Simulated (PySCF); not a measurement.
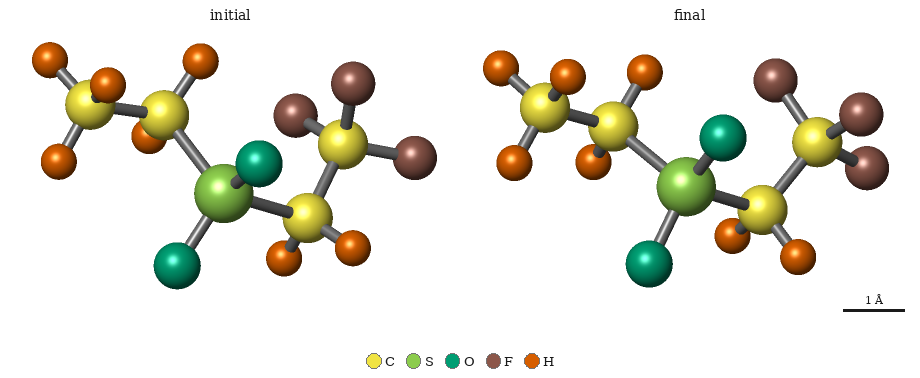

The structure of C₄H₇F₃O₂S before (left) and after (right) a relaxation, at one scale.

The picture is a ball-and-stick view, seen at a tilt.

The start comes from GFN2-xTB.

Theory: PBE0-D3(BJ)/def2-SVP geometry optimisation, gas phase (PySCF 2.14.0, density-fitted response routines). 

Describe what moved and what it gained.

Answer. After 12 geometry steps the energy has fallen by 19.8 kJ/mol. The largest force component goes from 2 to 0.011 eV/Å. The atom that moves furthest after the best rigid fit is an F atom (0.99 Å). Largest moves by element: F 0.99 Å, H 0.52 Å, O 0.47 Å, C 0.28 Å, S 0.12 Å. Among the contacts that change: C–S 1.867 → 1.810 Å, O–S 1.429 → 1.458 Å, C–S 1.817 → 1.796 Å, C–F 1.337 → 1.323 Å. Among the angles between lasting bonds that change: S–C–C 112.3° → 117.0°, C–C–F 112.9° → 109.4°, O–S–O 118.1° → 121.0°. Among other motions, groups turn about C–S by about 30°, C–C by about 20°. The run took of the order of 6 core-minutes on a shared host.
